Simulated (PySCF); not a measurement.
# C4H8ClNO: runs on many settings

Which settings matter for C4H8ClNO (`NC(=O)CCCCl`)?

Programs: PySCF 2.14.0, with density-fitted response routines of our own. Each step states its level of theory. These are calculated values for one molecule in the gas phase, unless marked as measured. Atoms count from 0, in the outputs and in this text.

## 1. The starting structure

15 atoms, charge 0, multiplicity 1; geometry from: GFN2-xTB.

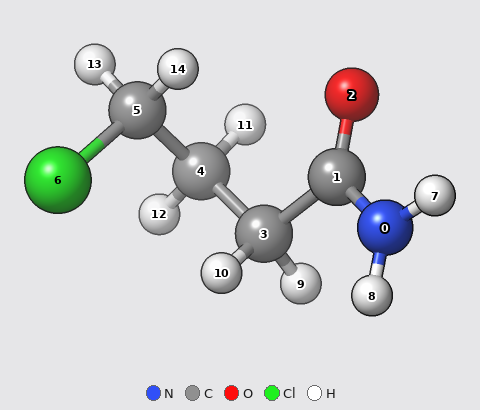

The starting geometry (nitrogen blue, carbon grey, oxygen red, chlorine green, hydrogen white), atoms numbered; sticks join atoms by distance.

## 2. Nuclear shieldings: PBE0/pcSseg-1

The job: settings as JSON, then the geometry in Å.

```
{"job": {"kind": "nmr", "xc": "PBE0", "basis": "pcSseg-1"}, "charge": 0, "multiplicity": 1}
N     -2.318486     0.863715    -0.279607
C     -1.307626     0.021577     0.039123
O     -1.289214    -0.599393     1.077219
C     -0.230811    -0.071069    -1.031865
C      0.984325    -0.855781    -0.543018
C      1.749878    -0.107207     0.534137
Cl     2.426383     1.418273    -0.102942
H     -3.075643     0.983324     0.372541
H     -2.328704     1.392356    -1.132655
H     -0.664828    -0.566000    -1.903597
H      0.070650     0.935946    -1.326780
H      0.645035    -1.798103    -0.107740
H      1.645747    -1.072458    -1.383426
H      2.593914    -0.692338     0.897627
H      1.094968     0.155145     1.363415
```

Level: GIAO PBE0/pcSseg-1 NMR shielding, non-relativistic, gas phase.

Run with:

```sh
> OMP_NUM_THREADS=1 python probes_run.py task.json out
```

The driver reads the jobs from task.json and runs them one after another.

Standard output:

```text
coarse grid: 13080 points
cycle   1  E = -746.7244752505  dE =  9.531e-01  |g| = 8.322e-01  |ddm| = 3.372e+00
cycle   2  E = -746.3048492798  dE =  4.196e-01  |g| = 1.681e+00  |ddm| = 2.412e+00
cycle   3  E = -746.8562165080  dE = -5.514e-01  |g| = 2.046e-01  |ddm| = 1.869e+00
cycle   4  E = -746.8643998072  dE = -8.183e-03  |g| = 7.143e-02  |ddm| = 1.946e-01
cycle   5  E = -746.8653558497  dE = -9.560e-04  |g| = 1.719e-02  |ddm| = 4.748e-02
cycle   6  E = -746.8654182218  dE = -6.237e-05  |g| = 4.900e-03  |ddm| = 1.572e-02
cycle   7  E = -746.8654232481  dE = -5.026e-06  |g| = 1.242e-03  |ddm| = 4.832e-03
final grid: 121760 points
cycle   8  E = -746.9140971796  dE = -2.878e-05  |g| = 1.276e-02  |ddm| = 2.506e-02
cycle   9  E = -746.9140274352  dE =  6.974e-05  |g| = 2.298e-02  |ddm| = 2.524e-02
cycle  10  E = -746.9141285715  dE = -1.011e-04  |g| = 2.599e-03  |ddm| = 1.779e-02
cycle  11  E = -746.9141299288  dE = -1.357e-06  |g| = 3.795e-04  |ddm| = 2.332e-03
cycle  12  E = -746.9141299572  dE = -2.841e-08  |g| = 1.164e-04  |ddm| = 4.614e-04
cycle  13  E = -746.9141299602  dE = -2.975e-09  |g| = 3.683e-05  |ddm| = 1.363e-04
cycle  14  E = -746.9141299605  dE = -3.006e-10  |g| = 7.822e-06  |ddm| = 2.984e-05
converged SCF energy = -746.9141299605

GIAO shielding tensors (ppm)
atom      isotropic    diamagn.    paramagn.     s11        s22        s33       span
  0 N      152.006     322.221    -170.215     53.978    151.623    250.418    196.440
  1 C       14.406     246.706    -232.300    -75.991     21.956     97.252    173.243
  2 O      -77.324     403.233    -480.558   -385.215   -194.391    347.633    732.848
  3 C      156.592     253.341     -96.749    138.774    148.353    182.648     43.874
  4 C      156.762     246.466     -89.704    146.305    154.108    169.874     23.569
  5 C      136.394     246.717    -110.323    104.180    136.595    168.408     64.228
  6 Cl     894.469    1146.652    -252.183    723.923    869.993   1089.491    365.568
  7 H       27.069      29.908      -2.839     22.233     23.107     35.867     13.634
  8 H       26.881      31.655      -4.775     22.300     25.979     32.364     10.065
  9 H       29.640      30.656      -1.016     24.519     29.127     35.274     10.756
 10 H       28.992      31.874      -2.883     24.029     31.060     31.886      7.857
 11 H       29.301      30.352      -1.051     25.097     27.172     35.634     10.537
 12 H       30.228      29.794       0.434     25.459     28.672     36.553     11.094
 13 H       28.025      28.469      -0.444     21.376     27.769     34.932     13.556
 14 H       27.768      29.765      -1.997     22.236     27.578     33.491     11.256
```

It took 2 min on 1 thread of Intel Xeon at 2.50GHz, shared host; peak memory 0.74 GiB.

The references, computed at this level on geometries of the same kind, shield at (ppm): 1H TMS 31.72, 13C TMS 186.9, 15N NH3 267.7, 17O H2O 336.1, 35Cl HCl 950. Their shielding less the atom's gives the shift. The references are single molecules in the gas phase, so shifts against H2O, NH3, PH3, H3PO4 or CFCl3 are not on the usual liquid scales and can be off by tens of ppm. Atoms listed in one row are averaged.

```
   atoms                             environment  σ (ppm)  δ (ppm)  δ scaled to CDCl3
      C1                   amide carbonyl carbon     14.4    172.5              166.5
      C5                    sp3 CH2 bonded to Cl    136.4     50.5               47.4
      C3                 sp3 CH2 α to a carbonyl    156.6     30.3               27.7
      C4                                 sp3 CH2    156.8     30.2               27.5
      H8      hydrogen on an amide-type nitrogen    26.88     4.84                  –
      H7      hydrogen on an amide-type nitrogen    27.07     4.65                  –
H13, H14     hydrogen on an sp3 CH2 bonded to Cl    27.90     3.82               3.71
 H9, H10  hydrogen on an sp3 CH2 α to a carbonyl    29.32     2.40               2.37
H11, H12                  hydrogen on an sp3 CH2    29.76     1.95               1.95
      N0                     amide-type nitrogen    152.0    115.7                  –
      O2              amide-type carbonyl oxygen    -77.3    413.4                  –
     Cl6                    chlorine bonded to C      894       55                  –
```

The scaled column applies a straight-line fit of computed shieldings to shifts measured in CDCl3, with any fitted terms for Cl, Br or S neighbours (root-mean-square error 0.16 ppm for H, 1.9 ppm for C).

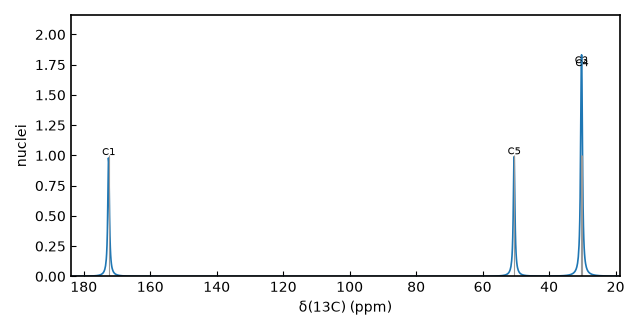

13C lines at the computed shifts, without couplings. Lines are broadened to a width of 0.57 ppm (Lorentzian).

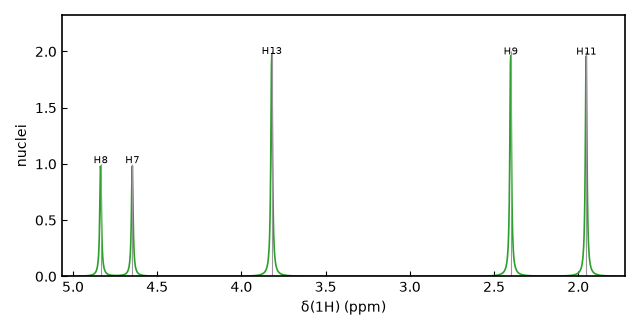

1H lines at the computed shifts, without couplings. Lines are broadened to a width of 0.01 ppm (Lorentzian).

Charges from the same density, by scheme (e):

```
atoms  Mulliken    IAO  Hirshfeld  ESP fit
   N0     -0.40  -0.51      -0.17    -1.02
   C1      0.40   0.44       0.18     0.83
   O2     -0.43  -0.51      -0.28    -0.58
   C3     -0.30  -0.32      -0.08    -0.31
   C4     -0.20  -0.25      -0.07     0.06
   C5     -0.20  -0.24      -0.03    -0.30
  Cl6     -0.18  -0.13      -0.08    -0.17
```

Hirshfeld charges:

N0 -0.17; C1 0.18; O2 -0.28; C3 -0.08; C4 -0.07; C5 -0.03; Cl6 -0.08; H7 0.14; H8 0.14; H9 0.05; H10 0.03; H11 0.05; H12 0.04; H13 0.05; H14 0.04

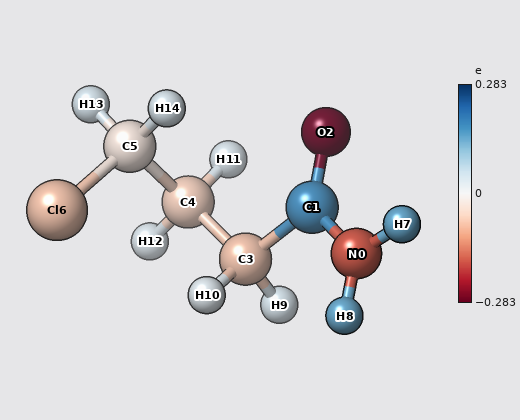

Hirshfeld charges, as colours on the atoms.

Mayer bond orders: N0–C1 1.21, C1–O2 1.92, C1–C3 0.94, C3–C4 1.05, C4–C5 1.03, C5–Cl6 0.96.

## 3. Excited states and response: PBE0/def2-SVPD

The job, as its differences from that of step 2:

```diff
@@ -1,2 +1,2 @@
-{"job": {"kind": "nmr", "xc": "PBE0", "basis": "pcSseg-1"}, "charge": 0, "multiplicity": 1}
+{"job": {"kind": "uv", "xc": "PBE0", "basis": "def2-SVPD", "nstates": 6, "ntriplets": 2}, "charge": 0, "multiplicity": 1}
 N     -2.318486     0.863715    -0.279607
```

Method: TDDFT PBE0/def2-SVPD, vertical, gas phase, core orbitals frozen in the response.

Standard output:

```text
coarse grid: 13080 points
cycle   1  E = -746.4165736906  dE =  8.889e-01  |g| = 7.986e-01  |ddm| = 5.164e+00
cycle   2  E = -745.9823077036  dE =  4.343e-01  |g| = 1.670e+00  |ddm| = 3.122e+00
cycle   3  E = -746.5451327904  dE = -5.628e-01  |g| = 1.869e-01  |ddm| = 2.426e+00
cycle   4  E = -746.5520615283  dE = -6.929e-03  |g| = 7.084e-02  |ddm| = 2.944e-01
cycle   5  E = -746.5530804287  dE = -1.019e-03  |g| = 1.569e-02  |ddm| = 9.002e-02
cycle   6  E = -746.5531352017  dE = -5.477e-05  |g| = 4.463e-03  |ddm| = 2.628e-02
cycle   7  E = -746.5531396806  dE = -4.479e-06  |g| = 1.053e-03  |ddm| = 8.424e-03
final grid: 121760 points
cycle   8  E = -746.6409134553  dE = -3.115e-05  |g| = 1.171e-02  |ddm| = 1.149e-01
cycle   9  E = -746.6408507947  dE =  6.266e-05  |g| = 2.130e-02  |ddm| = 3.582e-02
cycle  10  E = -746.6409416783  dE = -9.088e-05  |g| = 2.381e-03  |ddm| = 2.301e-02
cycle  11  E = -746.6409429180  dE = -1.240e-06  |g| = 2.779e-04  |ddm| = 3.101e-03
cycle  12  E = -746.6409429353  dE = -1.739e-08  |g| = 1.124e-04  |ddm| = 7.586e-04
cycle  13  E = -746.6409429384  dE = -3.094e-09  |g| = 3.599e-05  |ddm| = 2.350e-04
cycle  14  E = -746.6409429387  dE = -3.017e-10  |g| = 6.589e-06  |ddm| = 6.365e-05
converged SCF energy = -746.6409429387

Static polarisability (au): isotropic 73.434, principal 64.864 74.633 80.806

Singlet excitations
state   eV       nm        f      main configurations
  1   5.7888    214.2   0.00035   H->L 0.83, H->L+1 0.11
  2   6.9745    177.8   0.01759   H->L+1 0.82, H->L 0.11
  3   7.2392    171.3   0.01200   H-1->L+1 0.75, H-1->L 0.15
  4   7.3435    168.8   0.01682   H->L+2 0.64, H-2->L+2 0.17
  5   7.4861    165.6   0.05932   H-1->L 0.41, H->L+3 0.19, H-2->L+2 0.12
  6   7.4917    165.5   0.02474   H-2->L+2 0.27, H-3->L+2 0.19, H-1->L 0.11

Triplet excitations (Tamm-Dancoff, eV): 5.2843 5.6689
```

It took 2.5 min on 1 thread of Intel Xeon at 2.50GHz, shared host; peak memory 0.87 GiB.

Frontier orbitals and where they lie:

```
orbital     eV                       atoms
 HOMO−3  -8.47   Cl6 73 %, C5 10 %, C4 7 %
 HOMO−2  -8.38   Cl6 67 %, C5 11 %, N0 6 %
 HOMO−1  -8.11    N0 43 %, O2 30 %, C1 9 %
   HOMO  -7.63   O2 64 %, C1 10 %, C3 10 %
   LUMO   0.34   C1 30 %, O2 22 %, N0 11 %
 LUMO+1   0.48   H8 19 %, N0 13 %, C1 13 %
 LUMO+2   0.78  Cl6 50 %, C5 21 %, H13 8 %
```

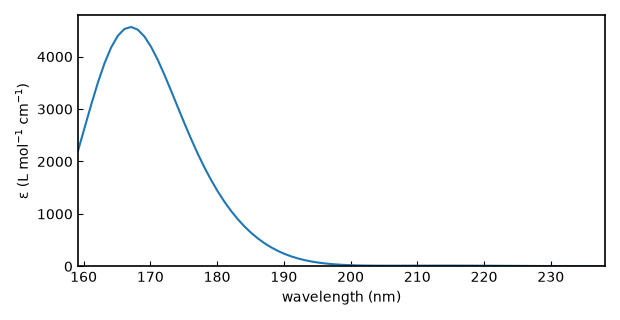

Absorption spectrum: each of the 6 states is a Gaussian band of 0.4 eV half-width at 1/e. Beyond the last state computed it falls off for lack of states.

Ground-state properties from the same run:

```
           property  computed
  dipole moment (D)      3.02
polarisability (Å³)     10.88
 HOMO–LUMO gap (eV)      7.97
      −ε(HOMO) (eV)      7.63
```

## 4. NMR shieldings: KT2/pcSseg-1

The job, as its differences from that of step 3:

```diff
@@ -1,2 +1,2 @@
-{"job": {"kind": "uv", "xc": "PBE0", "basis": "def2-SVPD", "nstates": 6, "ntriplets": 2}, "charge": 0, "multiplicity": 1}
+{"job": {"kind": "nmr", "xc": "KT2", "basis": "pcSseg-1", "pop": false, "scf": {"guess": "random", "max_cycle": 91}}, "charge": 0, "multiplicity": 1}
 N     -2.318486     0.863715    -0.279607
```

Level: GIAO KT2/pcSseg-1 NMR shielding, non-relativistic, gas phase.

Standard output:

```text
start from random orthonormal orbitals
final grid: 121760 points
cycle   1  E = -577.7178319189  dE = -3.545e+02  |g| = 3.077e+01  |ddm| = 2.284e+02
cycle   2  E = -433.4378138500  dE =  1.443e+02  |g| = 2.069e+01  |ddm| = 3.809e+01
cycle   3  E = -583.0285708788  dE = -1.496e+02  |g| = 2.017e+01  |ddm| = 3.567e+01
cycle   4  E = -689.7973998158  dE = -1.068e+02  |g| = 1.616e+01  |ddm| = 3.294e+01
cycle   5  E = -714.1350863521  dE = -2.434e+01  |g| = 8.974e+00  |ddm| = 3.334e+01
cycle   6  E = -681.6291963240  dE =  3.251e+01  |g| = 1.298e+01  |ddm| = 3.371e+01
cycle   7  E = -739.7517169870  dE = -5.812e+01  |g| = 6.148e+00  |ddm| = 2.225e+01
cycle   8  E = -734.4352652434  dE =  5.316e+00  |g| = 7.376e+00  |ddm| = 2.742e+01
cycle   9  E = -754.6930492705  dE = -2.026e+01  |g| = 1.707e+00  |ddm| = 2.525e+01
cycle  10  E = -754.8272719681  dE = -1.342e-01  |g| = 1.561e+00  |ddm| = 4.227e+00
cycle  11  E = -755.4855118729  dE = -6.582e-01  |g| = 2.254e-01  |ddm| = 1.670e+00
cycle  12  E = -755.4930075703  dE = -7.496e-03  |g| = 1.656e-01  |ddm| = 4.488e-01
cycle  13  E = -755.4994455545  dE = -6.438e-03  |g| = 3.022e-02  |ddm| = 1.661e-01
cycle  14  E = -755.4996338760  dE = -1.883e-04  |g| = 1.403e-02  |ddm| = 5.916e-02
cycle  15  E = -755.4996793550  dE = -4.548e-05  |g| = 2.768e-03  |ddm| = 1.781e-02
cycle  16  E = -755.4996805087  dE = -1.154e-06  |g| = 1.907e-03  |ddm| = 4.273e-03
cycle  17  E = -755.4996812354  dE = -7.267e-07  |g| = 6.227e-04  |ddm| = 2.029e-03
cycle  18  E = -755.4996813060  dE = -7.060e-08  |g| = 1.836e-04  |ddm| = 6.132e-04
cycle  19  E = -755.4996813128  dE = -6.754e-09  |g| = 5.748e-05  |ddm| = 1.685e-04
cycle  20  E = -755.4996813136  dE = -8.704e-10  |g| = 1.070e-05  |ddm| = 6.669e-05
converged SCF energy = -755.4996813136

GIAO shielding tensors (ppm)
atom      isotropic    diamagn.    paramagn.     s11        s22        s33       span
  0 N      153.914     321.982    -168.068     64.171    149.256    248.315    184.143
  1 C       25.330     248.581    -223.251    -56.348     38.814     93.525    149.873
  2 O      -51.072     404.759    -455.832   -327.518   -158.261    332.562    660.080
  3 C      156.411     255.019     -98.608    138.202    149.213    181.818     43.616
  4 C      153.614     247.823     -94.209    143.061    150.420    167.361     24.300
  5 C      134.131     248.295    -114.164    101.705    135.115    165.573     63.868
  6 Cl     882.017    1148.822    -266.805    703.057    859.638   1083.356    380.299
  7 H       27.115      30.004      -2.889     21.992     23.609     35.745     13.753
  8 H       26.900      31.846      -4.946     22.257     25.808     32.634     10.377
  9 H       29.520      30.767      -1.247     24.441     29.182     34.937     10.496
 10 H       28.800      32.405      -3.605     24.007     30.689     31.704      7.697
 11 H       29.131      30.701      -1.570     25.100     27.124     35.170     10.070
 12 H       30.113      29.815       0.297     25.487     28.677     36.174     10.687
 13 H       27.818      28.533      -0.714     21.196     27.703     34.556     13.359
 14 H       27.578      30.499      -2.922     22.050     27.435     33.248     11.199
```

It took 2.7 min on 1 thread of Intel Xeon at 2.50GHz, shared host; peak memory 0.65 GiB.

Despite a poor start guess, the SCF converged in 20 cycles.

Key values: δ C1 160.3, C5 51.5, C4 32.0, C3 29.2, H8 4.72, H7 4.51 ppm.

(Part 1 of 2 ends here.)
